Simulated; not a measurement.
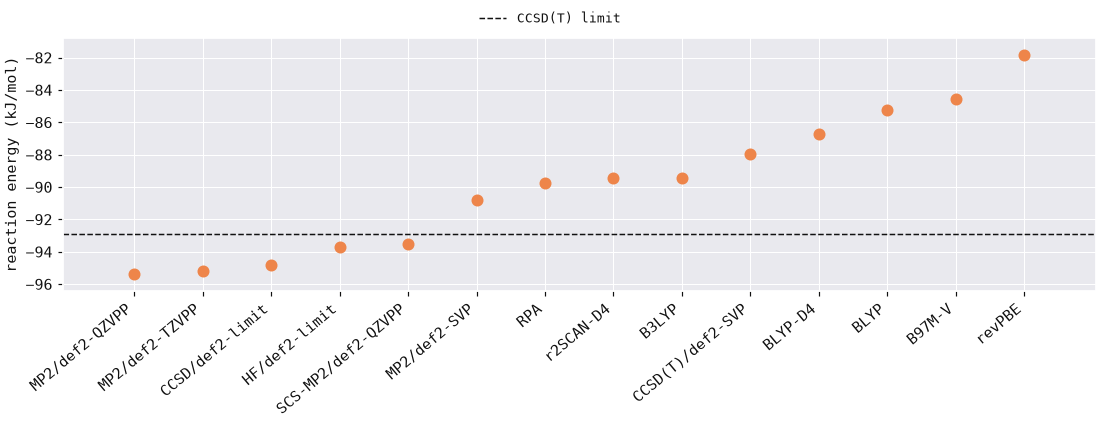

Electronic reaction energy of C₂H₈GeO (C[O][GeH2][CH3]) + C₂H₉AlN₂ (C[CH2][Al]([NH2])[NH2]) → C₃H₁₀Ge (C[CH2][GeH2][CH3]) + CH₇AlN₂O (C[O][Al]([NH2])[NH2]) (SMILES in brackets) at several levels (functionals in def2-TZVPP unless a basis is named), isolated molecules at PBE0-D4 triple-zeta geometries, minima by their frequencies, no zero-point or thermal terms. The line is frozen-core CCSD(T) at the basis limit (MP2 extrapolated from triple and quadruple zeta, plus CCSD(T) less MP2 in a smaller set). RPA holds a correlation term that converges slowly with the basis, so part of the distance to the limit is basis error. No dispersion term is added to B3LYP, BLYP and revPBE. The distance of MP2/def2-QZVPP, MP2/def2-TZVPP, SCS-MP2/def2-QZVPP, MP2/def2-SVP and CCSD(T)/def2-SVP to the limit includes basis error.

### What range do the values span, the line included?

From −95.4 kJ/mol (MP2/def2-QZVPP) to −81.9 kJ/mol (revPBE).

### Give the values.

| level | kJ/mol | less CCSD(T) limit |
| --- | --- | --- |
| MP2/def2-QZVPP | −95.4 | −2.5 |
| MP2/def2-TZVPP | −95.2 | −2.3 |
| CCSD/def2-limit | −94.8 | −1.9 |
| HF/def2-limit | −93.7 | −0.8 |
| SCS-MP2/def2-QZVPP | −93.5 | −0.6 |
| MP2/def2-SVP | −90.8 | 2.1 |
| RPA | −89.8 | 3.1 |
| r2SCAN-D4 | −89.5 | 3.4 |
| B3LYP | −89.4 | 3.5 |
| CCSD(T)/def2-SVP | −87.9 | 5.0 |
| BLYP-D4 | −86.7 | 6.2 |
| BLYP | −85.2 | 7.7 |
| B97M-V | −84.6 | 8.3 |
| revPBE | −81.9 | 11.0 |
| CCSD(T) limit | −92.9 | 0.0 |

Caveats: no scalar relativity up to krypton; outer-core shells are correlated without core-valence functions, which makes the correlated values less sure; one conformer of each flexible molecule.
